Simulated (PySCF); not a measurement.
## NMR shielding calculation, with input and output: C$_{5}$H$_{9}$NO

- system: C$_{5}$H$_{9}$NO
- method: GIAO PBE/pcSseg-1 NMR shielding, non-relativistic, gas phase (PySCF 2.14.0)

Some settings of this run were made unusual or wrong on purpose. The geometry comes from this level: GFN2-xTB. Figures and captions count atoms from 1; the log counts them from 0 in places.

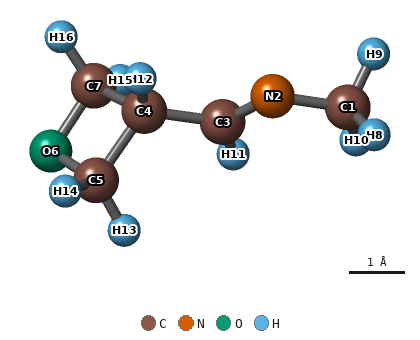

*The structure as given in the input (ball-and-stick view, seen at a tilt; atoms are numbered from 1 in the order of the input).*

Bond lengths as drawn: C–C 1.48 to 1.54 Å, C–H 1.09 to 1.10 Å, C–N 1.25 to 1.43 Å and C–O 1.43 Å.

Input
```
{"job": {"kind": "nmr", "xc": "PBE", "basis": "pcSseg-1", "pop": false, "scf": {"conv": 0.001, "max_cycle": 88}}, "charge": 0, "multiplicity": 1}
C      2.858514    -0.130641     0.452581
N      1.526271     0.081001     0.918057
C      0.549041    -0.038822     0.141445
C     -0.839170     0.168006     0.623356
C     -1.850229    -0.930670     0.247043
O     -2.640336    -0.011984    -0.506602
C     -1.737160     1.063015    -0.250296
H      3.304483    -0.922338     1.055359
H      3.429623     0.781256     0.629815
H      2.917325    -0.401147    -0.610710
H      0.653535    -0.305196    -0.922719
H     -0.827084     0.430347     1.679899
H     -1.449452    -1.731577    -0.381902
H     -2.406861    -1.363717     1.081365
H     -1.271572     1.430156    -1.170259
H     -2.224529     1.891254     0.269641
```

The first line tells a small driver script what to run in PySCF; the rest is the geometry in Å.

Command:
```bash
OMP_NUM_THREADS=1 python <driver script> task.json out
```

Output
```
final grid: 126592 points
cycle   1  E = -325.3040676258  dE =  8.081e-01  |g| = 7.209e-01  |ddm| = 3.508e+00
cycle   2  E = -324.9834514443  dE =  3.206e-01  |g| = 1.441e+00  |ddm| = 2.398e+00
cycle   3  E = -325.4006030835  dE = -4.172e-01  |g| = 2.471e-01  |ddm| = 1.805e+00
cycle   4  E = -325.4117856795  dE = -1.118e-02  |g| = 1.131e-01  |ddm| = 2.461e-01
cycle   5  E = -325.4141215010  dE = -2.336e-03  |g| = 5.258e-02  |ddm| = 1.227e-01
cycle   6  E = -325.4147092105  dE = -5.877e-04  |g| = 1.097e-02  |ddm| = 5.076e-02
converged SCF energy = -325.4147092105

GIAO shielding tensors (ppm)
atom      isotropic    diamagn.    paramagn.     s11        s22        s33       span
  0 C      130.354     247.353    -116.999    101.894    114.019    175.149     73.256
  1 N     -108.039     325.787    -433.826   -451.479   -115.203    242.564    694.043
  2 C       16.927     254.723    -237.796    -69.407     41.786     78.400    147.808
  3 C      137.450     244.583    -107.133    122.744    142.944    146.663     23.918
  4 C      104.480     248.555    -144.075     74.707     79.775    158.958     84.250
  5 O      317.831     396.852     -79.021    244.583    348.812    360.099    115.516
  6 C      104.524     248.391    -143.867     74.777     79.984    158.812     84.035
  7 H       27.757      28.023      -0.266     25.123     26.573     31.575      6.452
  8 H       27.753      28.087      -0.335     25.133     26.545     31.580      6.447
  9 H       28.549      29.924      -1.375     26.876     26.920     31.851      4.975
 10 H       23.264      32.963      -9.699     21.874     23.935     23.983      2.109
 11 H       27.813      31.638      -3.824     24.235     28.909     30.296      6.061
 12 H       26.654      30.639      -3.985     24.292     25.546     30.125      5.833
 13 H       26.528      29.339      -2.811     24.061     25.371     30.153      6.092
 14 H       26.630      30.669      -4.039     24.274     25.496     30.119      5.845
 15 H       26.516      29.371      -2.855     24.044     25.347     30.158      6.114
```

What the run reported

```json
{"quantity": "outcome", "value": "converged"}
{"quantity": "total energy", "value": "−325.414709 hartree"}
{"quantity": "HOMO", "value": "−5.60 eV"}
{"quantity": "LUMO", "value": "−1.25 eV"}
{"quantity": "dipole moment", "value": "1.60 D"}
{"quantity": "isotropic shielding, C", "value": "16.9 to 137.5 ppm"}
{"quantity": "isotropic shielding, N", "value": "−108.0 ppm"}
{"quantity": "isotropic shielding, O", "value": "317.8 ppm"}
{"quantity": "isotropic shielding, H", "value": "23.3 to 28.5 ppm"}
{"quantity": "hardware", "value": "1 CPU thread, shared host"}
{"quantity": "wall time", "value": "17 s"}
{"quantity": "peak memory", "value": "0.67 GiB"}
```

What went wrong

Some settings of this run were drawn to be unusual or wrong. It converged; results that depend on the unusual settings are not reference values.

Hardware used: one thread of Arm Neoverse V2. The machine was shared with other jobs.
